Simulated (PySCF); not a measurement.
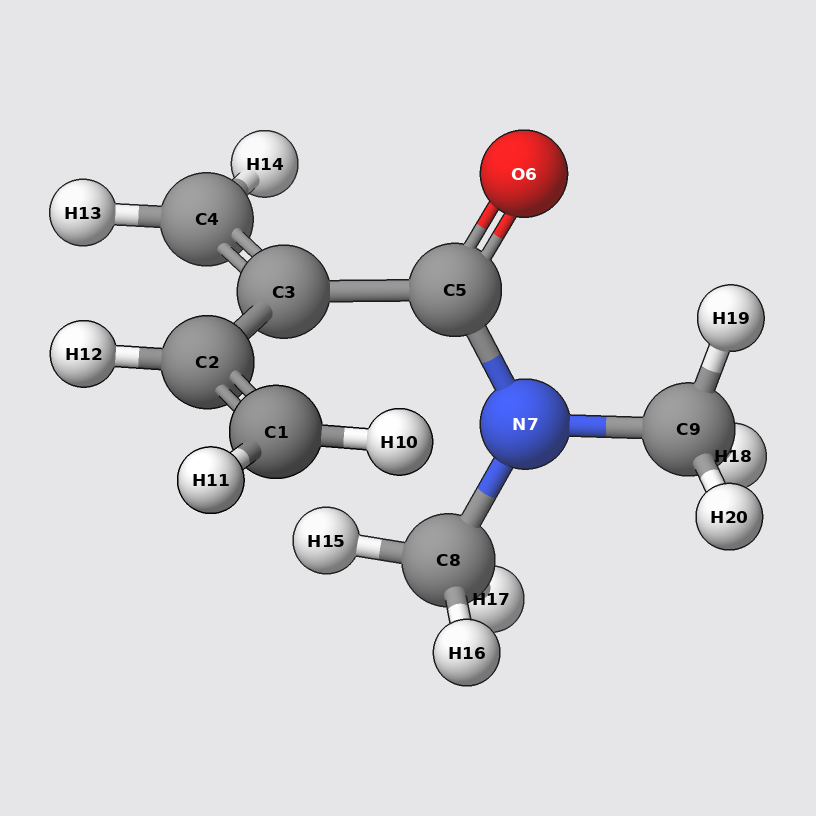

Numbered structure. The geometry was computed by an optimisation with PBE0-D3(BJ)/def2-SVP. No frequency run is at hand to confirm it as a minimum.

Which atoms are bonded, and how long are the bonds? Leave out bonds to hydrogen.

```json
{"bond": "C1–C2", "length (Å)": "1.340", "order": "double"}
{"bond": "C2–C3", "length (Å)": "1.463", "order": "single"}
{"bond": "C3–C4", "length (Å)": "1.342", "order": "double"}
{"bond": "C3–C5", "length (Å)": "1.512", "order": "single"}
{"bond": "C5–O6", "length (Å)": "1.216", "order": "double"}
{"bond": "C5–N7", "length (Å)": "1.368", "order": "single"}
{"bond": "N7–C8", "length (Å)": "1.439", "order": "single"}
{"bond": "N7–C9", "length (Å)": "1.441", "order": "single"}
```

Run time: the PBE0-D3(BJ)/def2-SVP geometry optimisation behind this (20 atoms in its input) took 3.1 min on one thread of Arm Neoverse V1, with a peak memory of 0.9 GiB. The host was shared with other jobs, which can slow a run.
